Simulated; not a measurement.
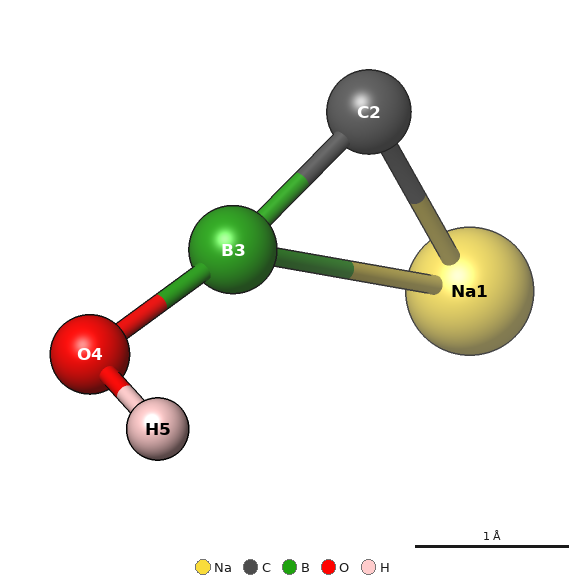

Orthographic view. Depth is shown by fading: the farther an atom, the more it takes the colour of the background. The species has charge −1 and is a spin singlet. The computed structure is the end point of a PBE0-D4/def2-TZVPD optimisation. No frequency run is at hand to confirm it as a minimum.

List all interatomic distances (Å) as a matrix.

```
atom   Na1    C2    B3    O4    H5
 Na1  0.00                        
  C2  2.21  0.00                  
  B3  2.82  1.40  0.00            
  O4  3.99  2.77  1.39  0.00      
  H5  4.40  3.22  1.93  0.96  0.00
```

The PBE0-D4/def2-TZVPD run behind this (5 atoms in its input) took 34 s (wall time) on 2 threads of Intel Xeon Platinum 8488C. The host was shared, and the program was a development build.
